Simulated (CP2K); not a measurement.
# GFN1-xTB run of BSiN2H5 (SMILES N[SiH]1BN1)

What is the energy change on altering one bond length of BSiN2H5 at GFN1-xTB? 

The calculation is run with CP2K 2026.2.

2 further runs of the same task are left out: 2 set aside as unsound or not needed.

**1. The molecule**

BSiN2H5 has 9 atoms, charge 0, and is taken as a singlet. SMILES: `N[SiH]1BN1`. The shape is that of a PBE0-D4/def2-TZVP optimisation. This is one conformer, not always the lowest.

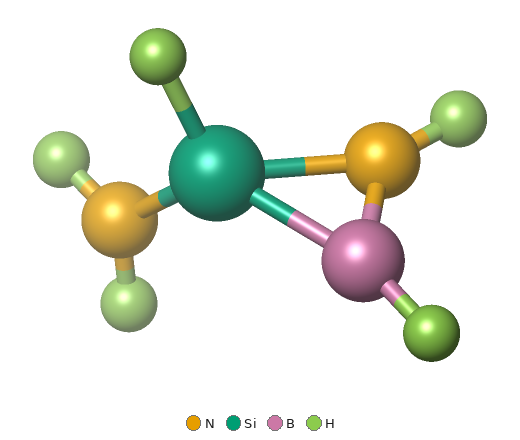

Viewed from a chosen angle; nitrogen amber, silicon teal, boron pink, hydrogen green.

**2. A single-point energy at GFN1-xTB**

molecule.pdb reads:

```
HETATM    1 N    MOL A   1      -0.638   1.588   0.218  1.00  0.00           N
HETATM    2 Si   MOL A   1       0.259   0.176   0.530  1.00  0.00          SI
HETATM    3 B    MOL A   1      -0.234  -1.626   0.110  1.00  0.00           B
HETATM    4 N    MOL A   1       0.650  -0.972  -0.738  1.00  0.00           N
HETATM    5 H    MOL A   1      -0.221   2.503   0.213  1.00  0.00           H
HETATM    6 H    MOL A   1      -1.562   1.577  -0.177  1.00  0.00           H
HETATM    7 H    MOL A   1       1.441   0.621   1.305  1.00  0.00           H
HETATM    8 H    MOL A   1      -0.741  -2.702   0.114  1.00  0.00           H
HETATM    9 H    MOL A   1       1.134  -1.212  -1.593  1.00  0.00           H
END
```

calc.inp reads:

```
&GLOBAL
  PROJECT calc
  RUN_TYPE ENERGY
  PRINT_LEVEL MEDIUM
&END GLOBAL

&FORCE_EVAL
  METHOD QUICKSTEP
  &DFT
    &QS
      METHOD XTB
      EPS_DEFAULT 1.0E-10
      &XTB
        GFN_TYPE 1
        CHECK_ATOMIC_CHARGES F
      &END XTB
    &END QS
    &POISSON
      PERIODIC NONE
      POISSON_SOLVER ANALYTIC
    &END POISSON
    &SCF
      SCF_GUESS ATOMIC
      EPS_SCF 1.0E-07
      MAX_SCF 150
      ADDED_MOS 2
      &DIAGONALIZATION
        ALGORITHM STANDARD
      &END DIAGONALIZATION
      &MIXING
        METHOD BROYDEN_MIXING
        ALPHA 0.3
        NBUFFER 8
      &END MIXING
    &END SCF
    # extra output
    &PRINT
      &MOMENTS
        PERIODIC F
        REFERENCE COM
        MAX_MOMENT 1
      &END MOMENTS
      &MO ON
        ENERGIES T
        OCCUPATION_NUMBERS T
        NDIGITS 6
        &EACH
          QS_SCF 0
        &END EACH
        ADD_LAST NUMERIC
      &END MO
      &HIRSHFELD OFF
      &END HIRSHFELD
    &END PRINT
  &END DFT
  # structure
  &SUBSYS
    &CELL
      ABC 15 17.2 14.9
      PERIODIC NONE
    &END CELL
    &TOPOLOGY
      COORD_FILE_NAME molecule.pdb
      COORD_FILE_FORMAT PDB
      CONN_FILE_FORMAT OFF
      &CENTER_COORDINATES
      &END CENTER_COORDINATES
    &END TOPOLOGY
  &END SUBSYS
&END FORCE_EVAL
```

On the command line:

```
$ OMP_NUM_THREADS=1 cp2k.psmp calc.inp > calc.out
```

Log:

```text
CP2K| version string:                                       CP2K version 2026.2
[...]
 GLOBAL| Method name                                                        CP2K
[...]
 GLOBAL| Run type                                                         ENERGY
[...]
                             - Atoms:                                          9
[...]
                             - Spherical basis functions:                     31
[...]
 Number of electrons:                                                         22
[...]
     1 NoMix/Diag. 0.30E+00    0.0     0.61697041       -12.3051501154 -1.23E+01
[...]
    52 Broy./Diag. 0.30E+00    0.0     6.9669E-09       -12.3762916605 -4.36E-08
  *** SCF run converged in    52 steps ***
[...]
 TB_DIPOLE| Moment [Debye]         -0.49179978       1.04001163      -0.28623839
 TB_DIPOLE| Derivative [a.u.]       0.00000000       0.00000000       0.00000000
[...]
 ENERGY| Total FORCE_EVAL ( QS ) energy [hartree]            -12.376291660514635
[...]
```

Wall time 0.3 s (1 thread of Arm Neoverse V2, shared host).

**3. The distorted shape at the same level**

molecule.pdb reads:

```
HETATM    1 N    MOL A   1      -1.086   2.294   0.062  1.00  0.00           N
HETATM    2 Si   MOL A   1       0.259   0.176   0.530  1.00  0.00          SI
HETATM    3 B    MOL A   1      -0.234  -1.626   0.110  1.00  0.00           B
HETATM    4 N    MOL A   1       0.650  -0.972  -0.738  1.00  0.00           N
HETATM    5 H    MOL A   1      -0.670   3.210   0.057  1.00  0.00           H
HETATM    6 H    MOL A   1      -2.010   2.284  -0.333  1.00  0.00           H
HETATM    7 H    MOL A   1       1.441   0.621   1.305  1.00  0.00           H
HETATM    8 H    MOL A   1      -0.741  -2.702   0.114  1.00  0.00           H
HETATM    9 H    MOL A   1       1.134  -1.212  -1.593  1.00  0.00           H
END
```

run.inp reads:

```
&GLOBAL
 PROJECT_NAME run
 RUN_TYPE ENERGY
 PRINT_LEVEL MEDIUM
&END GLOBAL

&FORCE_EVAL
 METHOD QUICKSTEP
 &DFT
  &QS
   METHOD XTB
   EPS_DEFAULT 1.0E-10
   &XTB
    GFN_TYPE 1
    CHECK_ATOMIC_CHARGES F
   &END XTB
  &END QS
  # cluster boundary conditions
  &POISSON
   PERIODIC NONE
   POISSON_SOLVER ANALYTIC
  &END POISSON
  &SCF
   SCF_GUESS ATOMIC
   EPS_SCF 1.0E-07
   MAX_SCF 150
   ADDED_MOS 2
   &DIAGONALIZATION
    ALGORITHM STANDARD
   &END DIAGONALIZATION
   &MIXING
    METHOD BROYDEN_MIXING
    ALPHA 0.3
    NBUFFER 8
   &END MIXING
  &END SCF
  # extra output
  &PRINT
   &MOMENTS
    PERIODIC F
    REFERENCE COM
    MAX_MOMENT 1
   &END MOMENTS
   &MO ON
    ENERGIES T
    OCCUPATION_NUMBERS T
    NDIGITS 6
    &EACH
     QS_SCF 0
    &END EACH
    ADD_LAST NUMERIC
   &END MO
   &HIRSHFELD OFF
   &END HIRSHFELD
  &END PRINT
 &END DFT
 # structure
 &SUBSYS
  # vacuum box
  &CELL
   ABC 15.5 17.9 14.9
   PERIODIC NONE
  &END CELL
  &TOPOLOGY
   COORD_FILE_NAME molecule.pdb
   COORD_FILE_FORMAT PDB
   CONN_FILE_FORMAT OFF
   &CENTER_COORDINATES
   &END CENTER_COORDINATES
  &END TOPOLOGY
 &END SUBSYS
&END FORCE_EVAL
```

On the command line:

```
$ OMP_NUM_THREADS=1 cp2k.psmp run.inp > run.out
```

Log:

```text
CP2K| version string:                                       CP2K version 2026.2
[...]
 GLOBAL| Method name                                                        CP2K
[...]
 GLOBAL| Run type                                                         ENERGY
[...]
                             - Atoms:                                          9
[...]
                             - Spherical basis functions:                     31
[...]
 Number of electrons:                                                         22
[...]
     1 NoMix/Diag. 0.30E+00    0.0     1.81078290       -12.1000448852 -1.21E+01
[...]
    47 Broy./Diag. 0.30E+00    0.0     0.00000008       -12.2676820423 -2.21E-07
  *** SCF run converged in    47 steps ***
[...]
 TB_DIPOLE| Moment [Debye]          1.16410999      -2.15508036       0.05967878
 TB_DIPOLE| Derivative [a.u.]       0.00000000       0.00000000       0.00000000
[...]
 ENERGY| Total FORCE_EVAL ( QS ) energy [hartree]            -12.267682042315897
[...]
```

Run time: 0.3 s. Hardware: 1 thread of Arm Neoverse V2, shared host.

**4. Outcome**

At GFN1-xTB:

| quantity | value |
| --- | --- |
| first shape: total energy | -12.37629 Eh |
| first shape: dipole moment (from atomic charges alone) | 1.19 D |
| first shape: HOMO energy | -9.96 eV |
| first shape: LUMO energy | -6.12 eV |
| first shape: HOMO–LUMO gap | 3.84 eV |
| first shape: dispersion energy | -6.61 kJ/mol |
| distorted shape: total energy | -12.26768 Eh |
| distorted shape: dipole moment (from atomic charges alone) | 2.45 D |
| distorted shape: HOMO energy | -9.02 eV |
| distorted shape: LUMO energy | -7.37 eV |
| distorted shape: HOMO–LUMO gap | 1.65 eV |
| distorted shape: dispersion energy | -6.65 kJ/mol |
| energy change with the N1–Si2 bond stretched from 1.702 to 2.552 Å | 2.955 eV |

In words: With the N1–Si2 bond stretched from 1.702 to 2.552 Å the energy rises by 2.96 eV (285 kJ/mol). The first shape isn't relaxed at this level, so the change isn't measured from a minimum. The dipole (first shape) comes from point charges on the atoms alone, without atomic dipoles, so it is partial. The dipole (distorted shape) comes from point charges on the atoms alone, without atomic dipoles, so it is partial.
